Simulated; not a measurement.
# Run report: HfSb₃Pb₂, geometry relaxation (part 1 of 2)

- system: HfSb₃Pb₂ (6 atoms in the cell)
- method: DFT PBE, scalar-relativistic, plane waves, PAW, no spin polarisation

The structure was made by a generator, so it may or may not be a known phase.

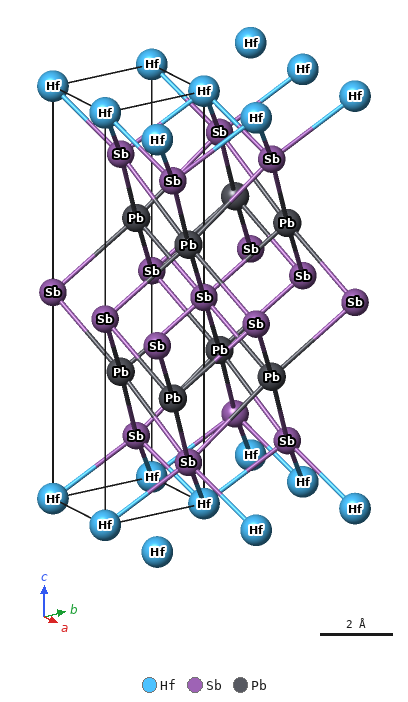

Figure 1. The structure as given in the input (ball-and-stick view of the cell of the calculation, repeated 2 × 2 × 1, seen slightly off an axis). Near neighbours in the crystal (not all of them lie inside the picture): Hf has 6 Sb at 2.95 Å; Sb has 6 Pb at 3.14 Å; Sb has 3 Hf at 2.95 Å and 3 Pb at 3.35 Å; Pb has 6 Sb at 3.14 to 3.35 Å.

The input
```yaml
crystal:
  lattice:
    - [4.2668017197, 0.0, 0.0]
    - [-2.1334008599, 3.6951586821, 0.0]
    - [0.0, 0.0, 11.6719802856]
  atoms:
    - { symbol: Hf, position: [0.0, 0.0, 0.0] }
    - { symbol: Sb, position: [0.0, 0.0, 0.5] }
    - { symbol: Sb, position: [0.3333333333, 0.6666666667, 0.1391512344] }
    - { symbol: Sb, position: [0.6666666667, 0.3333333333, 0.8608487656] }
    - { symbol: Pb, position: [0.3333333333, 0.6666666667, 0.6668495065] }
    - { symbol: Pb, position: [0.6666666667, 0.3333333333, 0.3331504935] }
basis:
  ecutwfc: 420
kpoints:
  mp_grid: { grid: [12, 12, 4] }
hamiltonian:
  xc: pbe
scf:
  occupations: { method: fermi_dirac, width: 0.15 }
output:
  forces: true
  stress: true
  eigenvalues: true
relax:
  adjacent_minimum: "off"
  f_tol: 0.001
  max_steps: 60
  cell: { stress_tol: 0.01 }
```

Hardware: 1 thread of Arm Neoverse V2, 24 GiB of memory available, shared host.

Launched with:
```bash
dft run input.yaml --threads 1 --pin off --max-ram 2560MiB --backend cpu --events-out ev --progress --plain --runs-dir out
```

The program's output
```
band count auto-derived: 61 (N_el = 99.0; filled up to band 50; 60 by the electrons, moments and atoms)
Engine: dft, aarch64-unknown-linux-gnu
Pseudopotentials: kind: paw
Pseudopotential: Hf, paw, valence charge 26, recommended cutoff 420 eV (normal), Hf.paw
Pseudopotential: Sb, paw, valence charge 15, recommended cutoff 420 eV (normal), Sb.paw
Pseudopotential: Pb, paw, valence charge 14, recommended cutoff 420 eV (normal), Pb.paw
Functional definition: PBE
  parameter kappa = 0.804
  parameter beta = 0.06672455060314922
  exchange = pbe_x(kappa = kappa, mu = beta*pi^2/3)
  correlation = pbe_c(beta = beta)
Crystal: 6 atoms, lattice volume = 184.026 Å³
Basis set: ecut = 420 eV, 3597 PW (Γ), exchange–correlation on 60×60×160 points (8 copies of the dense FFT grid, shifted against one another)
Bands: 61, of which v1, the nominal top of the filled ones, is band 50 counted from 1 (49 counted from 0)
Symmetry: 12 space group operations
Space group: P-3m1 (ITA 164), of the structure as read, at distance tolerance 5.7e-5 Å
k-points: 69 of 576
Non-local potential: Hf, projectors of the file, l = 0: 3, l = 1: 2, l = 2: 2, l = 3: 3
Non-local potential: Sb, projectors of the file, l = 0: 2, l = 1: 2, l = 2: 2, l = 3: 2
Non-local potential: Pb, projectors of the file, l = 0: 2, l = 1: 2, l = 2: 2, l = 3: 2
PAW form: soft (Blöchl's): semilocal exchange-correlation on the pseudo side does not see the compensation charge
PAW one-centre angular grid: Hf, 590 points (default); XC on 64 Gauss nodes
PAW one-centre angular grid: Sb, 590 points (default); XC on 64 Gauss nodes
PAW one-centre angular grid: Pb, 590 points (default); XC on 64 Gauss nodes
Initial density: superposition of atomic densities (neutral atoms: chi_scale 0, normalization atom), corrected by the library's trained network
Initial wavefunctions: pseudopotential atomic-orbital guess
Functional: x = pbe(κ = 0.804, μ = 0.2195149727645171), c = pbe(β = 0.06672455060314922)
SCF iter   1: F=—  HF=-58988.244747 eV  |F-HF|=—  |Δ(HF+E_count)|=         —  Δρ=1.31e-3  dr2=1.42e-2  ethr=1.77e-3  ⟨swp⟩=6.8  Hψ=15729  notcnv=0
preconditioner: auto → Kerker (q_TF=auto, 2.460 Å⁻¹)  [metal: Δε(μ)=0.061 eV  Ē_g=13.329 eV  σ=0.150 eV  W_gap=0.10  n_scr=50 (ndim 8)  ℏωp=21.4 eV  f_vac=0.006  D(μ)=2.36/eV (n_scr^D=4)]
SCF iter   2: F=—  HF=-58988.246056 eV  |F-HF|=—  |Δ(HF+E_count)|=   1.31e-3  Δρ=8.81e-4  dr2=6.75e-3  ethr=1.43e-5  ⟨swp⟩=2.1  Hψ=6710  notcnv=0
SCF iter   3: F=—  HF=-58988.246083 eV  |F-HF|=—  |Δ(HF+E_count)|=   2.69e-5  Δρ=3.61e-4  dr2=1.00e-3  ethr=6.82e-6  ⟨swp⟩=2.0  Hψ=5569  notcnv=0
SCF iter   4: F=—  HF=-58988.245847 eV  |F-HF|=—  |Δ(HF+E_count)|=   2.37e-4  Δρ=2.07e-4  dr2=1.32e-4  ethr=1.01e-6  ⟨swp⟩=2.0  Hψ=7048  notcnv=0
SCF iter   5: F=—  HF=-58988.245836 eV  |F-HF|=—  |Δ(HF+E_count)|=   1.09e-5  Δρ=1.12e-4  dr2=5.98e-5  ethr=1.33e-7  ⟨swp⟩=2.7  Hψ=7620  notcnv=0
SCF iter   6: F=—  HF=-58988.245649 eV  |F-HF|=—  |Δ(HF+E_count)|=   1.86e-4  Δρ=3.86e-5  dr2=7.89e-6  ethr=6.04e-8  ⟨swp⟩=2.0  Hψ=5482  notcnv=0
SCF iter   7: F=—  HF=-58988.245651 eV  |F-HF|=—  |Δ(HF+E_count)|=   1.29e-6  Δρ=1.36e-5  dr2=1.08e-6  ethr=7.97e-9  ⟨swp⟩=2.0  Hψ=5137  notcnv=0
SCF iter   8: F=—  HF=-58988.245651 eV  |F-HF|=—  |Δ(HF+E_count)|=   2.22e-7  Δρ=6.21e-6  dr2=1.61e-7  ethr=1.09e-9  ⟨swp⟩=2.0  Hψ=5630  notcnv=0
SCF iter   9: F=-58988.245651 eV  HF=-58988.245651 eV  |F-HF|=3.22e-9  |Δ(HF+E_count)|=   5.19e-8  Δρ=2.13e-6  dr2=2.00e-8  ethr=1.01e-10  ⟨swp⟩=5.5  Hψ=14146  notcnv=0
SCF 1 converged in 9 iterations: F = -58988.245651 eV  dr2 = 2.00e-8
  greatest PAW one-centre occupation: 0.998 electrons in one spin orbital (limit 2), on the Hf atom at site 0 (counted from 0), in its partial waves of l = 3
relax step   1: F+E_penalty+E_count = -58988.24565105 eV  Δ(F+E_penalty+E_count) = +0.000e0 eV  max|allowed force component| = 2.435e-2 eV/Å  Δτ_max = 0.0000 Å  P = +0.061 GPa  Ω = 184.026 Å³  (9 SCF iters, dr2 threshold 1.00e-7 eV, accepted)
Crystal: 6 atoms, lattice volume = 184.379 Å³
Initial density: handed on by an earlier stage of this run
Initial wavefunctions: those handed on with the density
iter 1 solved again at ethr=5.18e-6 eV; its pass at ethr=3.10e-3 eV (dr2=5.13e-3 eV) is discarded
SCF iter   1: F=—  HF=-58988.246256 eV  |F-HF|=—  |Δ(HF+E_count)|=         —  Δρ=5.04e-4  dr2=5.14e-3  ethr=5.18e-6  ⟨swp⟩=2.5  Hψ=17449  notcnv=0
preconditioner: auto → Kerker (q_TF=auto, 2.460 Å⁻¹)  [metal: Δε(μ)=0.004 eV  Ē_g=13.337 eV  σ=0.150 eV  W_gap=0.01  n_scr=50 (ndim 8)  ℏωp=21.4 eV  f_vac=0.006  D(μ)=2.37/eV (n_scr^D=4)]
SCF iter   2: F=—  HF=-58988.245942 eV  |F-HF|=—  |Δ(HF+E_count)|=   3.15e-4  Δρ=2.28e-4  dr2=1.46e-3  ethr=5.18e-6  ⟨swp⟩=1.0  Hψ=4211  notcnv=0
SCF iter   3: F=—  HF=-58988.245872 eV  |F-HF|=—  |Δ(HF+E_count)|=   6.94e-5  Δρ=1.19e-4  dr2=2.09e-4  ethr=1.47e-6  ⟨swp⟩=2.0  Hψ=4692  notcnv=0
SCF iter   4: F=—  HF=-58988.245811 eV  |F-HF|=—  |Δ(HF+E_count)|=   6.15e-5  Δρ=6.14e-5  dr2=5.00e-5  ethr=2.11e-7  ⟨swp⟩=2.0  Hψ=6786  notcnv=0
SCF iter   5: F=—  HF=-58988.245801 eV  |F-HF|=—  |Δ(HF+E_count)|=   9.96e-6  Δρ=2.61e-5  dr2=2.31e-6  ethr=5.05e-8  ⟨swp⟩=2.0  Hψ=7611  notcnv=0
SCF iter   6: F=—  HF=-58988.245614 eV  |F-HF|=—  |Δ(HF+E_count)|=   1.87e-4  Δρ=1.08e-5  dr2=6.95e-7  ethr=2.33e-9  ⟨swp⟩=2.0  Hψ=7626  notcnv=0
SCF iter   7: F=—  HF=-58988.245614 eV  |F-HF|=—  |Δ(HF+E_count)|=   4.58e-9  Δρ=4.37e-6  dr2=1.11e-7  ethr=7.02e-10  ⟨swp⟩=2.4  Hψ=7673  notcnv=0
SCF iter   8: F=-58988.245614 eV  HF=-58988.245614 eV  |F-HF|=5.27e-9  |Δ(HF+E_count)|=   5.36e-9  Δρ=1.63e-6  dr2=1.15e-8  ethr=3.74e-11  ⟨swp⟩=5.5  Hψ=13515  notcnv=0
SCF 2 converged in 8 iterations: F = -58988.245614 eV  dr2 = 1.15e-8
relax step   2: F+E_penalty+E_count = -58988.24561438 eV  Δ(F+E_penalty+E_count) = +3.668e-5 eV  max|allowed force component| = 2.800e-2 eV/Å  Δτ_max = 0.0068 Å  P = -0.082 GPa  Ω = 184.379 Å³  energy of the carried Pulay correction = -6.179e-5 eV  (8 SCF iters, dr2 threshold 3.71e-8 eV, accepted)
Crystal: 6 atoms, lattice volume = 184.207 Å³
iter 1 solved again at ethr=5.85e-7 eV; its pass at ethr=3.10e-3 eV (dr2=5.79e-4 eV) is discarded
SCF iter   1: F=—  HF=-58988.246074 eV  |F-HF|=—  |Δ(HF+E_count)|=         —  Δρ=2.19e-4  dr2=5.84e-4  ethr=5.85e-7  ⟨swp⟩=3.0  Hψ=18335  notcnv=0
preconditioner: auto → Kerker (q_TF=auto, 2.460 Å⁻¹)  [metal: Δε(μ)=0.015 eV  Ē_g=13.338 eV  σ=0.150 eV  W_gap=0.02  n_scr=50 (ndim 8)  ℏωp=21.4 eV  f_vac=0.006  D(μ)=2.38/eV (n_scr^D=4)]
SCF iter   2: F=—  HF=-58988.246025 eV  |F-HF|=—  |Δ(HF+E_count)|=   4.82e-5  Δρ=1.00e-4  dr2=1.37e-4  ethr=5.85e-7  ⟨swp⟩=1.1  Hψ=4215  notcnv=0
SCF iter   3: F=—  HF=-58988.246014 eV  |F-HF|=—  |Δ(HF+E_count)|=   1.15e-5  Δρ=4.73e-5  dr2=1.82e-5  ethr=1.38e-7  ⟨swp⟩=2.0  Hψ=4714  notcnv=0
SCF iter   4: F=—  HF=-58988.245809 eV  |F-HF|=—  |Δ(HF+E_count)|=   2.05e-4  Δρ=2.50e-5  dr2=3.94e-6  ethr=1.84e-8  ⟨swp⟩=2.0  Hψ=7532  notcnv=0
SCF iter   5: F=—  HF=-58988.245808 eV  |F-HF|=—  |Δ(HF+E_count)|=   5.29e-7  Δρ=8.81e-6  dr2=2.26e-7  ethr=3.98e-9  ⟨swp⟩=2.0  Hψ=7623  notcnv=0
SCF iter   6: F=-58988.245808 eV  HF=-58988.245808 eV  |F-HF|=6.45e-9  |Δ(HF+E_count)|=   9.64e-8  Δρ=2.86e-6  dr2=3.72e-8  ethr=4.95e-11  ⟨swp⟩=6.6  Hψ=17597  notcnv=0
SCF 3 converged in 6 iterations: F = -58988.245808 eV  dr2 = 3.72e-8
relax step   3: F+E_penalty+E_count = -58988.24580824 eV  Δ(F+E_penalty+E_count) = -1.939e-4 eV  max|allowed force component| = 2.111e-3 eV/Å  Δτ_max = 0.0040 Å  P = -0.005 GPa  Ω = 184.207 Å³  energy of the carried Pulay correction = -3.158e-5 eV  (6 SCF iters, dr2 threshold 4.90e-8 eV, accepted)
Crystal: 6 atoms, lattice volume = 184.186 Å³
iter 1 solved again at ethr=3.34e-8 eV; its pass at ethr=3.10e-3 eV (dr2=3.31e-5 eV) is discarded
SCF iter   1: F=—  HF=-58988.246009 eV  |F-HF|=—  |Δ(HF+E_count)|=         —  Δρ=3.30e-5  dr2=3.32e-5  ethr=3.34e-8  ⟨swp⟩=2.8  Hψ=17787  notcnv=0
preconditioner: auto → Kerker (q_TF=auto, 2.460 Å⁻¹)  [metal: Δε(μ)=0.013 eV  Ē_g=13.338 eV  σ=0.150 eV  W_gap=0.02  n_scr=50 (ndim 8)  ℏωp=21.4 eV  f_vac=0.006  D(μ)=2.38/eV (n_scr^D=4)]
SCF iter   2: F=—  HF=-58988.246012 eV  |F-HF|=—  |Δ(HF+E_count)|=   2.83e-6  Δρ=1.78e-5  dr2=1.27e-5  ethr=3.34e-8  ⟨swp⟩=1.0  Hψ=4209  notcnv=0
SCF iter   3: F=—  HF=-58988.246002 eV  |F-HF|=—  |Δ(HF+E_count)|=   9.28e-6  Δρ=9.18e-6  dr2=1.32e-6  ethr=1.29e-8  ⟨swp⟩=2.0  Hψ=4692  notcnv=0
SCF iter   4: F=—  HF=-58988.245814 eV  |F-HF|=—  |Δ(HF+E_count)|=   1.89e-4  Δρ=6.04e-6  dr2=3.27e-7  ethr=1.33e-9  ⟨swp⟩=2.0  Hψ=6782  notcnv=0
SCF iter   5: F=—  HF=-58988.245814 eV  |F-HF|=—  |Δ(HF+E_count)|=   4.38e-8  Δρ=2.43e-6  dr2=2.29e-8  ethr=3.31e-10  ⟨swp⟩=2.0  Hψ=4540  notcnv=0
SCF iter   6: F=—  HF=-58988.245814 eV  |F-HF|=—  |Δ(HF+E_count)|=  8.44e-10  Δρ=9.84e-7  dr2=4.05e-9  ethr=2.32e-11  ⟨swp⟩=2.0  Hψ=7630  notcnv=0
SCF iter   7: F=—  HF=-58988.245814 eV  |F-HF|=—  |Δ(HF+E_count)|=  4.58e-10  Δρ=3.06e-7  dr2=2.90e-10  ethr=4.10e-12  ⟨swp⟩=2.0  Hψ=5606  notcnv=0
SCF iter   8: F=-58988.245814 eV  HF=-58988.245814 eV  |F-HF|=1.46e-11  |Δ(HF+E_count)|=  1.24e-10  Δρ=1.42e-7  dr2=6.88e-11  ethr=1.00e-12  ⟨swp⟩=4.4  Hψ=13649  notcnv=0
SCF 4 converged in 8 iterations: F = -58988.245814 eV  dr2 = 6.88e-11
relax step   4: F+E_penalty+E_count = -58988.24581357 eV  Δ(F+E_penalty+E_count) = -5.333e-6 eV  max|allowed force component| = 2.211e-4 eV/Å  Δτ_max = 0.0006 Å  P = +0.003 GPa  Ω = 184.186 Å³  energy of the carried Pulay correction = -2.798e-5 eV  (8 SCF iters, dr2 threshold 2.79e-10 eV, accepted)
Initial wavefunctions: pseudopotential atomic-orbital guess (no wavefunctions were taken with the density)
iter 1 solved again at ethr=1.48e-7 eV; its pass at ethr=3.10e-3 eV (dr2=1.46e-4 eV) is discarded
SCF iter   1: F=—  HF=-58988.246043 eV  |F-HF|=—  |Δ(HF+E_count)|=         —  Δρ=6.08e-6  dr2=4.76e-9  ethr=1.48e-7  ⟨swp⟩=3.9  Hψ=27049  notcnv=0
eigensolver tolerance schedule: the retry pair's looser diagonalisation over-reported the residual by 30771.20 of it (diagonalisation noise at an unbounded share of the residual, at the tolerance the schedule requests for it); recorded, not acted on — ethr = c·dr2/N_el stays at c = 1.0e-1
preconditioner: auto → Kerker (q_TF=auto, 2.460 Å⁻¹)  [metal: Δε(μ)=0.012 eV  Ē_g=13.338 eV  σ=0.150 eV  W_gap=0.02  n_scr=50 (ndim 8)  ℏωp=21.4 eV  f_vac=0.006  D(μ)=2.38/eV (n_scr^D=4)]
SCF iter   2: F=—  HF=-58988.245848 eV  |F-HF|=—  |Δ(HF+E_count)|=   1.94e-4  Δρ=3.05e-6  dr2=1.03e-9  ethr=4.81e-12  ⟨swp⟩=4.0  Hψ=11780  notcnv=0
SCF iter   3: F=—  HF=-58988.245848 eV  |F-HF|=—  |Δ(HF+E_count)|=   1.31e-7  Δρ=1.73e-6  dr2=3.45e-10  ethr=1.04e-12  ⟨swp⟩=2.0  Hψ=7153  notcnv=0
SCF iter   4: F=—  HF=-58988.245849 eV  |F-HF|=—  |Δ(HF+E_count)|=   6.12e-8  Δρ=1.38e-7  dr2=2.75e-11  ethr=1.00e-12  ⟨swp⟩=2.0  Hψ=7243  notcnv=0
SCF iter   5: F=—  HF=-58988.245849 eV  |F-HF|=—  |Δ(HF+E_count)|=  7.28e-12  Δρ=7.51e-8  dr2=6.78e-12  ethr=1.00e-12  ⟨swp⟩=2.0  Hψ=4690  notcnv=0
SCF iter   6: F=-58988.245849 eV  HF=-58988.245849 eV  |F-HF|=0.00e0  |Δ(HF+E_count)|=  3.64e-11  Δρ=2.48e-8  dr2=2.04e-12  ethr=1.00e-12  ⟨swp⟩=7.1  Hψ=17727  notcnv=0
SCF 5 converged in 6 iterations: F = -58988.245849 eV  dr2 = 2.04e-12
relax step   5: F+E_penalty+E_count = -58988.24584853 eV  Δ(F+E_penalty+E_count) = -3.496e-5 eV  max|allowed force component| = 2.262e-4 eV/Å  Δτ_max = 0.0000 Å  P = +0.003 GPa  Ω = 184.186 Å³  stress off target by 3.62e-3 GPa  SCF on the basis re-selected at this cell (its energy is not comparable with the rows above)  (6 SCF iters)
```

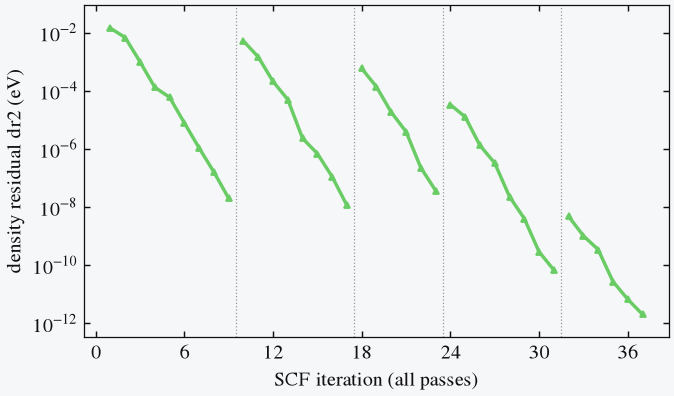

Figure 2. Convergence of the self-consistent field: density residual dr2 against the SCF iteration. The dotted lines part the SCF passes of the relaxation: geometry steps, rejected trials and re-solves on a re-selected basis. The 5 passes take 6 to 9 iterations each, 37 in all.

Time and hardware: the PBE cell relaxation behind this (6 atoms in its input) took 3.2 min of wall time on one thread of Arm Neoverse V2. The machine was shared, and the program was a development build.
